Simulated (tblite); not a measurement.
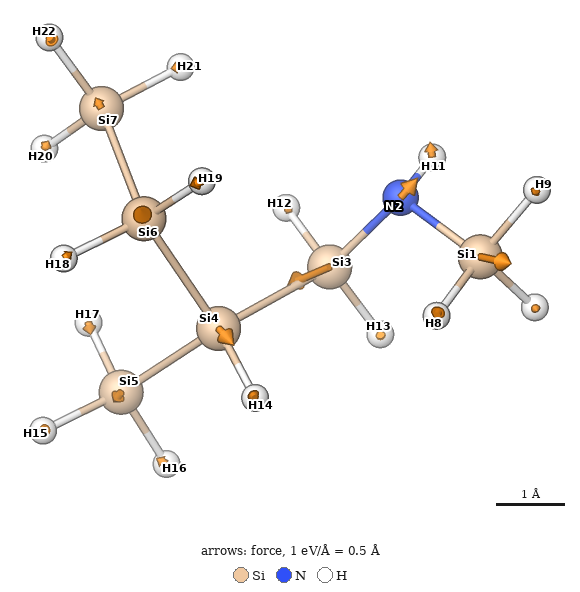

Starting geometry of Si6NH15 with the computed forces as orange arrows. The picture is a ball-and-stick view, seen at a tilt.

Theory: GFN2-xTB geometry optimisation, gas phase in tblite. 

What follows when this structure is relaxed?

Answer. It isn't relaxed: the largest force vector, on a Si atom, is 1.92 eV/Å. The final displacements have little in common with the starting forces (cosine between the two patterns 0.01). The energy falls by 52.3 kJ/mol in 223 geometry steps. An H atom moves most after the best rigid fit: 2.13 Å. By element the largest moves are H 2.13 Å, Si 1.06 Å, N 0.62 Å. Some distances before and after: Si–Si 2.810 → 3.138 Å, Si–Si 2.277 → 2.345 Å, N–Si 1.693 → 1.742 Å, Si–Si 2.275 → 2.323 Å. Among the angles between lasting bonds that change: Si–N–Si 111.3° → 129.5°, N–Si–Si 115.6° → 108.1°, Si–Si–H 107.3° → 113.1°. Among other motions, groups turn about Si–Si by about 35°. Cost: 3.3 s on 1 thread of Arm Neoverse V1 (shared host).
